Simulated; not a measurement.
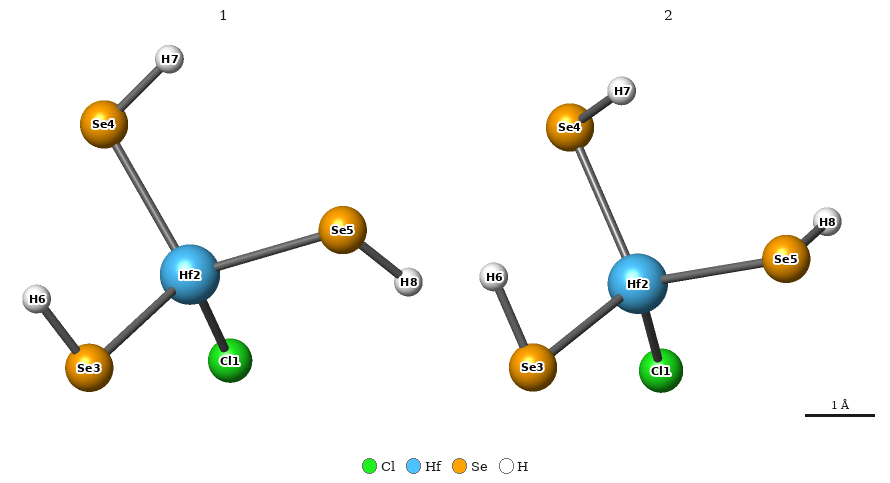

Two geometries of HfH3Se3Cl, drawn at one scale. One is the start of a relaxation, the other its converged end. The picture is a ball-and-stick view, seen at a tilt.

Theory: RKS PBE0-D4/def2-TZVP. (force threshold 0.005 eV/Å; at most 150 steps)

Question: Which geometry has the lower energy?

Answer: Structure 2 is the relaxed one. The start comes from GFN2-xTB. After 18 accepted moves (20 points after the start) the energy has fallen by 0.400 eV. Largest force component: 1.3 eV/Å at the start, 0.0028 eV/Å at the end. The line search rejected the trial steps at points 13, 16 of the run, counted from 0. The forces were under the threshold at step 18 (counted from 0), but the run went on from there. The largest move after the best rigid fit is that of H8, 0.98 Å. By element the largest moves are H 0.98 Å, Se 0.52 Å, Cl 0.27 Å, Hf 0.14 Å. Some distances before and after: Cl1–Hf2 2.260 → 2.323 Å, Se5–H8 1.418 → 1.476 Å, Se4–H7 1.424 → 1.474 Å, Se3–H6 1.428 → 1.474 Å. Among the angles between lasting bonds that change: Hf2–Se5–H8 104.5° → 88.2°, Hf2–Se3–H6 102.6° → 86.7°, Hf2–Se4–H7 102.2° → 86.3°. Among other motions, groups turn about Hf2–Se5 by about 65°, Hf2–Se4 by about 30°. Cost: 4.4 min on 4 threads of Arm Neoverse V1, on a shared host.
